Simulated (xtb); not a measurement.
**CH5BClN (SMILES NCBCl) at GFN1-xTB**

Aim: the vertical singlet–triplet gap of CH5BClN at GFN1-xTB, from 2 runs. 

The calculation is run with xtb 6.7.1.

18 further runs of the same task are left out: 18 set aside as unsound or not needed.

**1. The structure to begin with**

The species is CH5BClN (9 atoms), meant as a singlet with charge 0. As SMILES, `NCBCl`. The shape is that of a PBE0-D4/def2-TZVP optimisation. This is one conformer, not always the lowest.

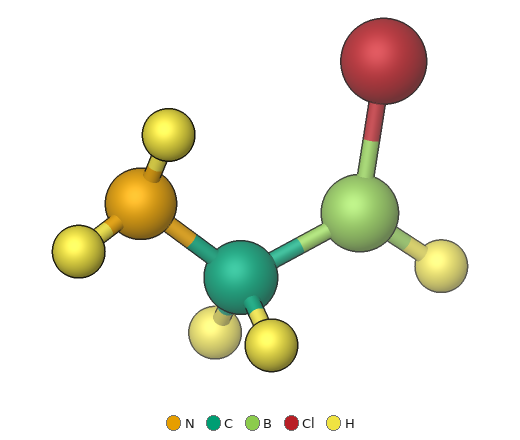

The structure, seen from a chosen angle (nitrogen amber, carbon teal, boron green, chlorine red, hydrogen yellow).

**2. Energy and gradient at GFN1-xTB**

Input file input.inp:

```
$chrg 0
$spin 0
$end
```

Input file input.xyz:

```xyz
9
start
N     -0.98250000     0.90200000     0.10360000
C      0.10440000     0.05330000     0.53200000
B      0.57730000    -1.05560000    -0.44020000
Cl     0.05420000    -1.09720000    -2.10810000
H     -0.91030000     1.12930000    -0.87890000
H     -1.02050000     1.76460000     0.62760000
H      1.05350000     0.58640000     0.76140000
H     -0.14590000    -0.43940000     1.48300000
H      1.35820000    -1.88970000    -0.09760000
```

On the command line:

```
$ xtb --json --gfn 1 --grad -I input.inp -- input.xyz | tee out.txt
```

Log:

```text
* xtb version 6.7.1
[...]
          :  # basis functions                  32          :
[...]
          :  # electrons                        24          :
[...]
          :  Hamiltonian                  GFN1-xTB          :
[...]
          :  net charge                          0          :
          :  unpaired electrons                  0          :
[...]
   *** convergence criteria satisfied after 10 iterations ***
[...]
         ::                     SUMMARY                     ::
         :::::::::::::::::::::::::::::::::::::::::::::::::::::
         :: total energy             -13.686227533332 Eh    ::
         :: gradient norm              0.024290987303 Eh/a0 ::
         :: HOMO-LUMO gap              3.691090640129 eV    ::
         ::.................................................::
         :: SCC energy               -13.803686552337 Eh    ::
         :: -> electrostatic           0.022023004831 Eh    ::
         :: repulsion energy           0.120090379464 Eh    ::
         :: dispersion energy         -0.002631360458 Eh    ::
         :: halogen bond corr.         0.000000000000 Eh    ::
         :: add. restraining           0.000000000000 Eh    ::
         :: total charge              -0.000000000000 e     ::
         :::::::::::::::::::::::::::::::::::::::::::::::::::::
[...]
        12        2.0000           -0.4028845             -10.9630 (HOMO)
        13                         -0.2672394              -7.2720 (LUMO)
[...]
     #   Z sym  total        # sym  WBO       # sym  WBO       # sym  WBO
 ---------------------------------------------------------------------------
     1   7 N    2.954 --     2 C    1.001     6 H    0.955     5 H    0.951
     2   6 C    3.967 --     3 B    1.049     1 N    1.001     8 H    0.950
                             7 H    0.928
     3   5 B    3.251 --     4 Cl   1.150     2 C    1.049     9 H    0.956
     4  17 Cl   1.229 --     3 B    1.150
     5   1 H    0.977 --     1 N    0.951
     6   1 H    0.971 --     1 N    0.955
     7   1 H    1.006 --     2 C    0.928
     8   1 H    1.015 --     2 C    0.950
     9   1 H    0.997 --     3 B    0.956
 ---------------------------------------------------------------------------
[...]
          | TOTAL ENERGY              -13.686227533332 Eh   |
          | GRADIENT NORM               0.024290987303 Eh/α |
          | HOMO-LUMO GAP               3.691090640129 eV   |
           -------------------------------------------------
[...]
```

Standard error:

```text
normal termination of xtb
```

It took 0.034 s on 1 thread of Intel Xeon Platinum 8488C (Sapphire Rapids), shared host.

**3. The triplet, same level**

Input file start.xyz:

```xyz
9
start
N     -0.982500     0.902000     0.103600
C      0.104400     0.053300     0.532000
B      0.577300    -1.055600    -0.440200
Cl     0.054200    -1.097200    -2.108100
H     -0.910300     1.129300    -0.878900
H     -1.020500     1.764600     0.627600
H      1.053500     0.586400     0.761400
H     -0.145900    -0.439400     1.483000
H      1.358200    -1.889700    -0.097600
```

On the command line:

```
$ xtb start.xyz --grad -u 2 --gfn 1 -P 1 > out.txt
```

Log:

```text
* xtb version 6.7.1
[...]
          :  # basis functions                  32          :
[...]
          :  # electrons                        24          :
[...]
          :  Hamiltonian                  GFN1-xTB          :
[...]
          :  net charge                          0          :
          :  unpaired electrons                  2          :
[...]
   *** convergence criteria satisfied after 18 iterations ***
[...]
         ::                     SUMMARY                     ::
         :::::::::::::::::::::::::::::::::::::::::::::::::::::
         :: total energy             -13.503122056629 Eh    ::
         :: gradient norm              0.057018750563 Eh/a0 ::
         :: HOMO-LUMO gap              2.556576989521 eV    ::
         ::.................................................::
         :: SCC energy               -13.620581075635 Eh    ::
         :: -> electrostatic           0.015007311710 Eh    ::
         :: repulsion energy           0.120090379464 Eh    ::
         :: dispersion energy         -0.002631360458 Eh    ::
         :: halogen bond corr.         0.000000000000 Eh    ::
         :: add. restraining           0.000000000000 Eh    ::
         :: total charge               0.000000000000 e     ::
         :::::::::::::::::::::::::::::::::::::::::::::::::::::
[...]
        13        1.0000           -0.2221230              -6.0443 (HOMO)
        14                         -0.1281705              -3.4877 (LUMO)
[...]
     #   Z sym  total        # sym  WBO       # sym  WBO       # sym  WBO
 ---------------------------------------------------------------------------
     1   7 N    3.083 --     2 C    1.040     5 H    0.939     6 H    0.927
     2   6 C    3.906 --     1 N    1.040     8 H    0.965     7 H    0.921
                             3 B    0.856
     3   5 B    2.904 --     4 Cl   1.144     2 C    0.856     9 H    0.777
     4  17 Cl   1.450 --     3 B    1.144
     5   1 H    0.971 --     1 N    0.939
     6   1 H    0.961 --     1 N    0.927
     7   1 H    1.024 --     2 C    0.921
     8   1 H    1.029 --     2 C    0.965
     9   1 H    0.953 --     3 B    0.777
 ---------------------------------------------------------------------------
[...]
          | TOTAL ENERGY              -13.503122056629 Eh   |
          | GRADIENT NORM               0.057018750563 Eh/α |
          | HOMO-LUMO GAP               2.556576989521 eV   |
           -------------------------------------------------
[...]
```

Standard error:

```text
normal termination of xtb
```

It took 0.034 s on 1 thread of Intel Xeon Platinum 8488C (Sapphire Rapids), shared host.

**4. Results**

Level: GFN1-xTB.

| quantity | value |
| --- | --- |
| singlet: total energy | -13.68623 Eh |
| singlet: dipole moment | 2.61 D |
| singlet: HOMO energy | -10.96 eV |
| singlet: LUMO energy | -7.27 eV |
| singlet: HOMO–LUMO gap | 3.69 eV |
| singlet: dispersion energy | -6.91 kJ/mol |
| singlet: largest force on an atom | 0.899 eV/Å |
| triplet: total energy | -13.50312 Eh |
| triplet: dipole moment | 3.28 D |
| triplet: HOMO energy (partly filled) | -6.04 eV |
| triplet: LUMO energy | -3.49 eV |
| triplet: dispersion energy | -6.91 kJ/mol |
| triplet: largest force on an atom | 1.794 eV/Å |
| vertical energy of the triplet above the singlet | 4.983 eV |

In words: The method runs without spin polarisation, so open shells lack the exchange term that lowers high spin: such gaps come out too high and can have the wrong sign. The largest force (singlet) is 0.90 eV/Å: the shape isn't a stationary point for this species at this level. At this shape the triplet lies 4.98 eV (481 kJ/mol) above the singlet. Mulliken charges (triplet) run from -0.41 on N1 to +0.21 on H6.
